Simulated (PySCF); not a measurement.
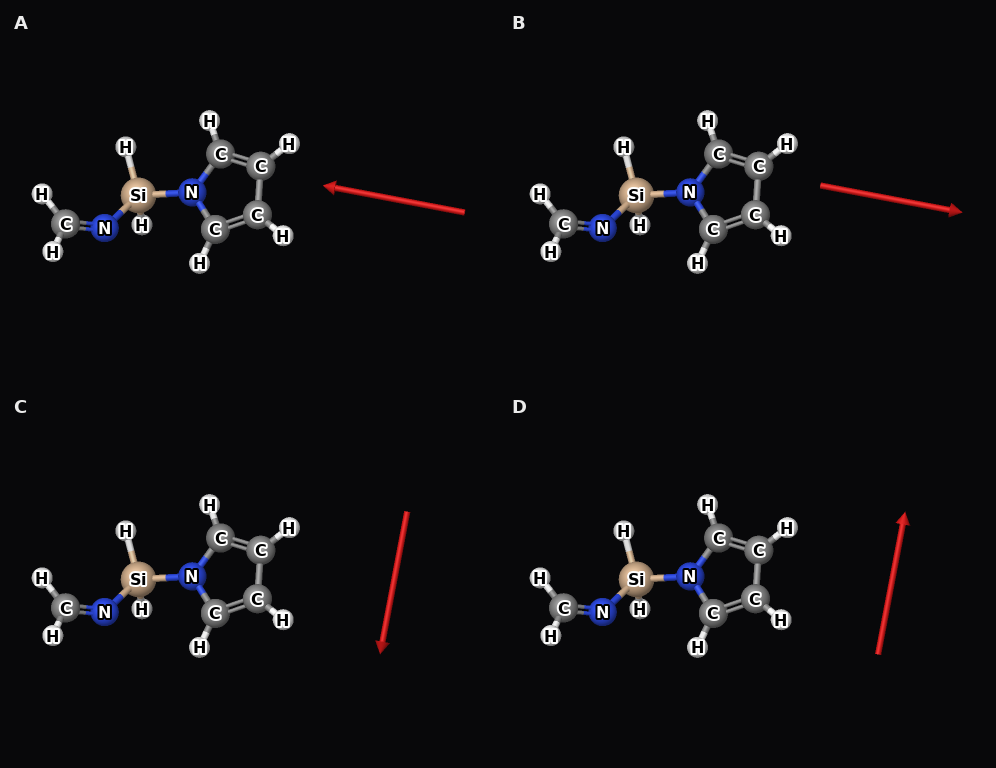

The same molecule four times, each with an arrow. Computed geometry: GFN2-xTB optimisation. No frequency run is at hand to confirm it as a minimum. Properties computed with PBE0/pcSseg-1, gas phase (PySCF 2.14.0).

Question: Which arrow points along the dipole moment, from the negative to the positive end?

Answer: A. The dipole moment is 2.98 D.

The geometry is semi-empirical. Around Si such bond lengths and angles can be off by a tenth of an ångström or more and by several degrees, and values that hang on the shape move with them.

The PBE0/pcSseg-1 NMR shielding run behind this (16 atoms in its input) took 49 s of wall time on one thread of Arm Neoverse V1, with a peak memory of 0.82 GiB. The host was shared with other jobs, which can slow a run.
